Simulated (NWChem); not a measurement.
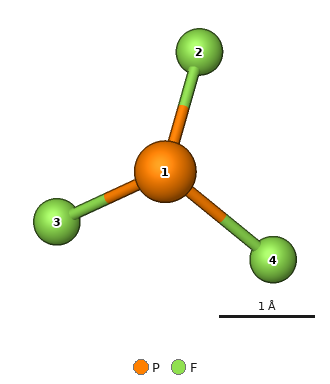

Figure 1. The input geometry (ball-and-stick view, seen on its broad side; atoms are numbered from 1 in the order of the input). Bond lengths as drawn: F–P 1.60 Å.

# Single-point calculation, with input and output: PF$_{3}$ (part 1 of 3)

The run: single-point calculation of PF$_{3}$, SMILES FP(F)F. Method and program: CASSCF/6-31G, RHF (NWChem 7.3.0).

The geometry comes from this level: GFN2-xTB.

**Input file**
```
start f3p
memory stack 880 mb heap 220 mb global 1100 mb

geometry noautosym nocenter noautoz
   P     -0.004630     0.005090     0.642290
   F      1.349610    -0.029560    -0.203150
   F     -0.648490     1.180250    -0.228190
   F     -0.696500    -1.155780    -0.210950
end

basis spherical
   * library 6-31G
end

scf
   thresh 1e-07
   maxiter 60
end

mcscf
   active 4
   actelec 4
   multiplicity 1
   maxiter 30
end

task mcscf energy
```

Machine: 1 thread of Intel Xeon @ 2.50GHz (Skylake/Cascade Lake), 64 GiB of memory available, shared host.

Launch command:
```bash
nwchem f3p.nw > f3p.out
```

**The program's output**
```
Northwest Computational Chemistry Package (NWChem) 7.3.0
             --------------------------------------------------------

           Job information
           ---------------

    nwchem branch   = 7.3.0
    use scalapack   = T
    input           = f3p.nw
    prefix          = f3p.
    data base       = ./f3p.db
    status          = startup
    nproc           =        1

           Memory information
           ------------------

    heap     =     28835836 doubles =      220.0 Mbytes
    stack    =    115343361 doubles =      880.0 Mbytes
    global   =    144179200 doubles =     1100.0 Mbytes (distinct from heap & stack)
    total    =    288358397 doubles =     2200.0 Mbytes
    verify   = yes
    hardfail = no

           Directory information
           ---------------------

  0 permanent = .
  0 scratch   = .

                                NWChem Input Module
                                -------------------

 Scaling coordinates for geometry "geometry" by  1.889725989
 (inverse scale =  0.529177249)

                             Geometry "geometry" -> ""
                             -------------------------

 Output coordinates in angstroms (scale by  1.889725989 to convert to a.u.)

  No.       Tag          Charge          X              Y              Z
 ---- ---------------- ---------- -------------- -------------- --------------
    1 P                   15.0000    -0.00463000     0.00509000     0.64229000
    2 F                    9.0000     1.34961000    -0.02956000    -0.20315000
    3 F                    9.0000    -0.64849000     1.18025000    -0.22819000
    4 F                    9.0000    -0.69650000    -1.15578000    -0.21095000

      Atomic Mass
      -----------

      P                 30.973760
      F                 18.998400

 Effective nuclear repulsion energy (a.u.)     189.1903119227

            Nuclear Dipole moment (a.u.)
            ----------------------------
        X                 Y               Z
 ---------------- ---------------- ----------------
    -0.0526666633     0.0577122317     7.2825126312

            XYZ format geometry
            -------------------
     4
 geometry
 P                    -0.00463000     0.00509000     0.64229000
 F                     1.34961000    -0.02956000    -0.20315000
 F                    -0.64849000     1.18025000    -0.22819000
 F                    -0.69650000    -1.15578000    -0.21095000

 ==============================================================================
                                internuclear distances
 ------------------------------------------------------------------------------
       center one      |      center two      | atomic units |  angstroms
 ------------------------------------------------------------------------------
    2 F                |   1 P                |     3.01761  |     1.59685
    3 F                |   1 P                |     3.01960  |     1.59790
    4 F                |   1 P                |     3.02021  |     1.59822
 ------------------------------------------------------------------------------
                         number of included internuclear distances:          3
 ==============================================================================

 ==============================================================================
                                 internuclear angles
 ------------------------------------------------------------------------------
        center 1       |       center 2       |       center 3       |  degrees
 ------------------------------------------------------------------------------
    2 F                |   1 P                |   3 F                |    93.97
    2 F                |   1 P                |   4 F                |    93.94
    3 F                |   1 P                |   4 F                |    93.95
 ------------------------------------------------------------------------------
                            number of included internuclear angles:          3
 ==============================================================================

 Summary of "ao basis" -> "" (spherical)
 ------------------------------------------------------------------------------
       Tag                 Description            Shells   Functions and Types
 ---------------- ------------------------------  ------  ---------------------
 *                           6-31G                    on all atoms

                      Basis "ao basis" -> "ao basis" (spherical)
                      -----
  [basis functions not shown]

 Summary of "ao basis" -> "ao basis" (spherical)
 ------------------------------------------------------------------------------
       Tag                 Description            Shells   Functions and Types
 ---------------- ------------------------------  ------  ---------------------
 P                           6-31G                   7       13   4s3p
 F                           6-31G                   5        9   3s2p

                            NWChem Direct MCSCF Module
                            --------------------------

     -----------------------------------
       Basis functions:             40
       Inactive shells:             19
       Active shells:                4
       Active electrons:             4
       Symmetry:                    a
       Multiplicity:                 1
       Orbital rotations:          467
     -----------------------------------

     -----------------------------------
       E2 extrapolation:             F
       Conjugacy:                    T
       Micro CI relax:               T
       Canonical orbitals:           T
       Maximum iterations:          30
       Converge threshold:    1.00E-04
       Conjugacy resets:            20
       Initial levelshift:        0.10
     -----------------------------------

      Superposition of Atomic Density Guess
      -------------------------------------

 Sum of atomic energies:        -638.74712293

      Non-variational initial energy
      ------------------------------

 Total energy =    -639.300823
 1-e energy   =   -1266.247797
 2-e energy   =     437.756662
 HOMO         =      -0.342037
 LUMO         =       0.074265

   input molecular orbitals = atomic
  output molecular orbtials = ./f3p.movecs

       No. of determinants:            36

  Starting Orbital Energies
   -79.973225   -26.423873   -26.423551   -26.423429    -7.536387    -5.420295
    -5.420276    -5.419575    -1.872503    -1.712582    -1.712233    -0.930630
    -0.761740    -0.761706    -0.721704    -0.669281    -0.669243    -0.616539
    -0.616457    -0.608354    -0.342037     0.074265     0.074429     0.218573
     0.397381     0.515466     0.515719     0.517285     1.315300     1.315419
     1.338374     1.503582     1.503622     1.555859     1.591610     1.669334
     1.669431     1.950223     1.950762     2.460564

  Orbital Symmetry Irreps
a    a    a    a    a    a    a    a    a    a    a    a    a    a    a
a    a    a    a    a    a    a    a    a    a    a    a    a    a    a
a    a    a    a    a    a    a    a    a    a

          %%%%% MacroIteration   1 %%%%%

          Number of sigma calls:        6
                       o<<<<< (aa):             0.00
                       o<<<<< (bb):             0.00
                       o<<<<< (ab):             0.00
                       o<<<<< (total)           0.00
                       o<<<<< (aa) ff           0.00
                       o<<<<< (aa) gop          0.00
                       o<<<<< (aa) dot          0.00
                       o<<<<< (ab) str          0.00
                       o<<<<< (ab) gath         0.00
                       o<<<<< (ab) dotab        0.00
                       o<<<<< (ab) scat         0.00
                       o<<<<< (ab) sync         0.00
                       o<<<<< Density           0.00
                       o<<<<< Density one       0.00
                       o<<<<< Density two       0.00
                       o<<<<< Density ab        0.00
                       o<<<<< Spin adapt        0.00
                       o<<<<< Symm adapt        0.00

                       o<<<<< (ab) max sync:      0.00

           >>>| Valence CI:             -4.411268902420
           >>>| MCSCF energy:         -638.880591449292
           >>>| Gradient norm:          0.109769504D+01

                              ----- Line search ------

        step       energy         lsg     num-lsg   num-lsh   lsrat    time
      ------- ---------------- --------- --------- --------- ------- --------
       0.0000    -638.88059145 -1.66D-01  0.00D+00  0.00D+00 0.0D+00      1.9

          Number of sigma calls:        6
                       o<<<<< (aa):             0.00
                       o<<<<< (bb):             0.00
                       o<<<<< (ab):             0.00
                       o<<<<< (total)           0.00
                       o<<<<< (aa) ff           0.00
                       o<<<<< (aa) gop          0.00
                       o<<<<< (aa) dot          0.00
                       o<<<<< (ab) str          0.00
                       o<<<<< (ab) gath         0.00
                       o<<<<< (ab) dotab        0.00
                       o<<<<< (ab) scat         0.00
                       o<<<<< (ab) sync         0.00
                       o<<<<< Density           0.00
                       o<<<<< Density one       0.00
                       o<<<<< Density two       0.00
                       o<<<<< Density ab        0.00
                       o<<<<< Spin adapt        0.00
                       o<<<<< Symm adapt        0.00

                       o<<<<< (ab) max sync:      0.00
       1.0000    -638.96139294  8.48D-03  6.38D-03  1.74D-01 5.1D-02      2.1
     --- Orbitals canonicalized ---

          %%%%% MacroIteration   2 %%%%%

          Number of sigma calls:        5
                       o<<<<< (aa):             0.00
                       o<<<<< (bb):             0.00
                       o<<<<< (ab):             0.00
                       o<<<<< (total)           0.00
                       o<<<<< (aa) ff           0.00
                       o<<<<< (aa) gop          0.00
                       o<<<<< (aa) dot          0.00
                       o<<<<< (ab) str          0.00
                       o<<<<< (ab) gath         0.00
                       o<<<<< (ab) dotab        0.00
                       o<<<<< (ab) scat         0.00
                       o<<<<< (ab) sync         0.00
                       o<<<<< Density           0.00
                       o<<<<< Density one       0.00
                       o<<<<< Density two       0.00
                       o<<<<< Density ab        0.00
                       o<<<<< Spin adapt        0.00
                       o<<<<< Symm adapt        0.00

                       o<<<<< (ab) max sync:      0.00

           >>>| Valence CI:             -4.458790368701
           >>>| MCSCF energy:         -638.961392941847
           >>>| Gradient norm:          0.740002954D-01
     --- Warning:    3 Hessian diagonals < 0.05 ---
     --- Conjugacy reset ---

                              ----- Line search ------

        step       energy         lsg     num-lsg   num-lsh   lsrat    time
      ------- ---------------- --------- --------- --------- ------- --------
       0.0000    -638.96139294 -6.83D-03  0.00D+00  0.00D+00 0.0D+00      3.8

          Number of sigma calls:        6
                       o<<<<< (aa):             0.00
                       o<<<<< (bb):             0.00
                       o<<<<< (ab):             0.00
                       o<<<<< (total)           0.00
                       o<<<<< (aa) ff           0.00
                       o<<<<< (aa) gop          0.00
                       o<<<<< (aa) dot          0.00
                       o<<<<< (ab) str          0.00
                       o<<<<< (ab) gath         0.00
                       o<<<<< (ab) dotab        0.00
                       o<<<<< (ab) scat         0.00
                       o<<<<< (ab) sync         0.00
                       o<<<<< Density           0.00
                       o<<<<< Density one       0.00
                       o<<<<< Density two       0.00
                       o<<<<< Density ab        0.00
                       o<<<<< Spin adapt        0.00
                       o<<<<< Symm adapt        0.00

                       o<<<<< (ab) max sync:      0.00
       1.0000    -638.96651825 -2.78D-03 -3.10D-03  4.05D-03 4.1D-01      4.0

          Number of sigma calls:        6
                       o<<<<< (aa):             0.00
                       o<<<<< (bb):             0.00
                       o<<<<< (ab):             0.00
                       o<<<<< (total)           0.00
                       o<<<<< (aa) ff           0.00
                       o<<<<< (aa) gop          0.00
                       o<<<<< (aa) dot          0.00
                       o<<<<< (ab) str          0.00
                       o<<<<< (ab) gath         0.00
                       o<<<<< (ab) dotab        0.00
                       o<<<<< (ab) scat         0.00
                       o<<<<< (ab) sync         0.00
                       o<<<<< Density           0.00
                       o<<<<< Density one       0.00
                       o<<<<< Density two       0.00
                       o<<<<< Density ab        0.00
                       o<<<<< Spin adapt        0.00
                       o<<<<< Symm adapt        0.00

                       o<<<<< (ab) max sync:      0.00
       1.6873    -638.96708931  1.09D-03  1.11D-03  5.64D-03 1.6D-01      4.3
```

The NWChem run behind this (4 atoms in its input) took 11 s on one thread of Intel Xeon Platinum 8259CL (Skylake/Cascade Lake). The machine was shared with other jobs, which can slow a run.
